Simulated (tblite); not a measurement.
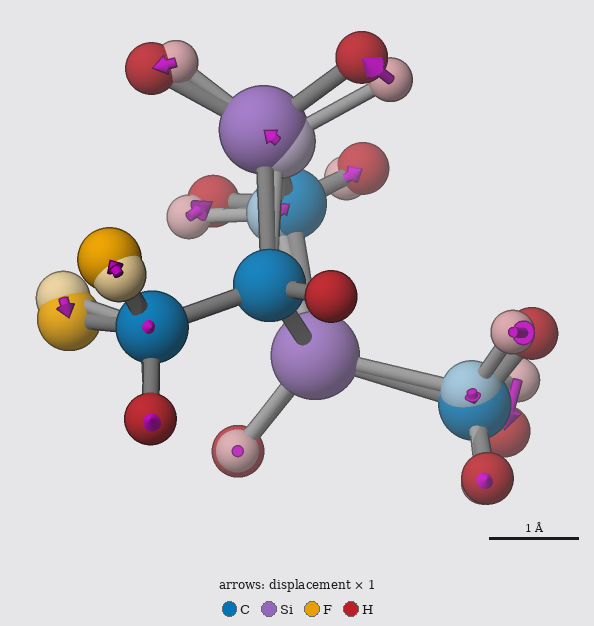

A relaxation of C4H10F2Si2. The starting structure is drawn faded, the final one solid; purple arrows show the displacements, at their true length. The two geometries are superimposed by the best rigid fit.

A ball-and-stick model, seen at a tilt.

Theory: tblite, GFN2-xTB geometry optimisation, gas phase. 

### What happened in the run?

The atom that moves furthest after the best rigid fit is an H atom (0.62 Å). Largest moves by element: H 0.62 Å, F 0.25 Å, Si 0.21 Å, C 0.19 Å. Among the contacts that change: C–Si 1.840 → 1.933 Å, C–Si 1.875 → 1.932 Å, C–Si 1.854 → 1.896 Å, C–F 1.393 → 1.367 Å. Among the angles between lasting bonds that change: H–C–H 115.3° → 106.6°, C–C–H 107.1° → 114.7°, F–C–H 112.7° → 106.7°. Among other motions, torsion angles change about C–Si by about 25°. The energy falls by 59.2 kJ/mol in 96 geometry steps.

Time and hardware: the GFN2-xTB geometry optimisation behind this (18 atoms in its input) took 1.4 s (wall time) on one thread of Arm Neoverse N1, with a peak memory of 0.18 GiB. The host was shared with other jobs, which can slow a run.
